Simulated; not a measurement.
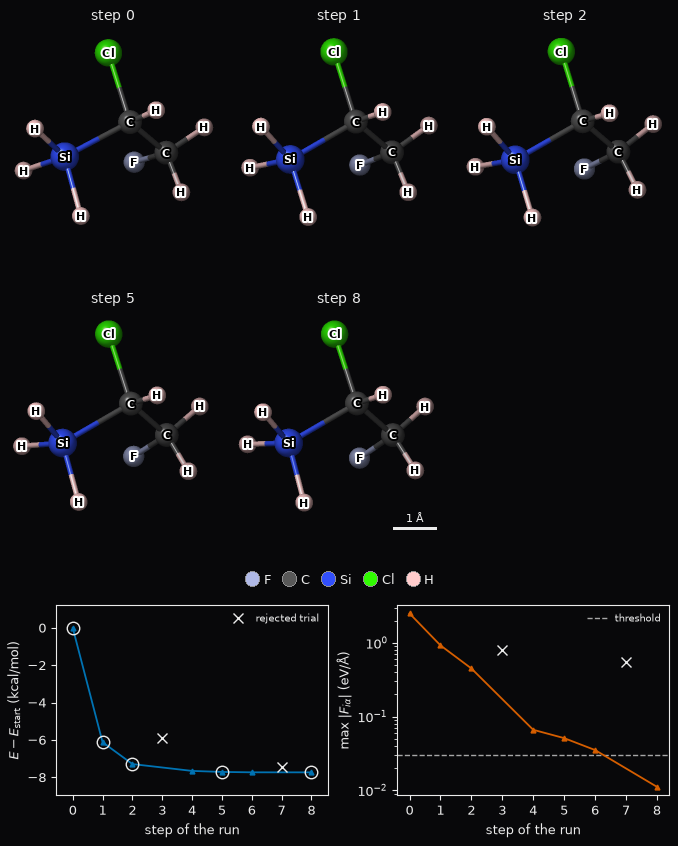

Frames of a relaxation of C2H6ClFSi (coarse preliminary run), marked on the history of the run. A ball-and-stick model, seen at a tilt.

The start comes from a force field.

Theory: RKS PBE-D4/def2-SVP. (force threshold 0.03 eV/Å; at most 200 steps)

What happens along the run?

Answer. The energy falls by 7.73 kcal/mol in 6 accepted moves (8 points after the start). The largest force component goes from 2.5 to 0.011 eV/Å. The line search rejected the trial steps at points 3, 7 of the run, counted from 0. The atom that moves furthest after the best rigid fit is the F atom (0.34 Å). By element the largest moves are F 0.34 Å, H 0.26 Å, Si 0.09 Å, C 0.05 Å, Cl 0.04 Å. Some distances before and after: C–Si 1.805 → 1.920 Å, H–Si 1.438 → 1.501 Å, H–Si 1.558 → 1.507 Å, C–H 1.066 → 1.115 Å. Bond angles that change, for instance: H–Si–H 103.4° → 110.4°, C–Si–H 116.8° → 110.4°, C–Si–H 114.1° → 107.8°. The run took 10 s on 4 threads of Arm Neoverse V2 (shared host). From step 0 to 1: an H atom moves most (0.09 Å), energy −6.12 kcal/mol. From step 1 to 2: the F atom moves most (0.11 Å), energy −1.17 kcal/mol. From step 2 to 5: the F atom moves most (0.12 Å), energy −0.42 kcal/mol. From step 5 to 8: the F atom moves most (0.05 Å), energy −0.02 kcal/mol.
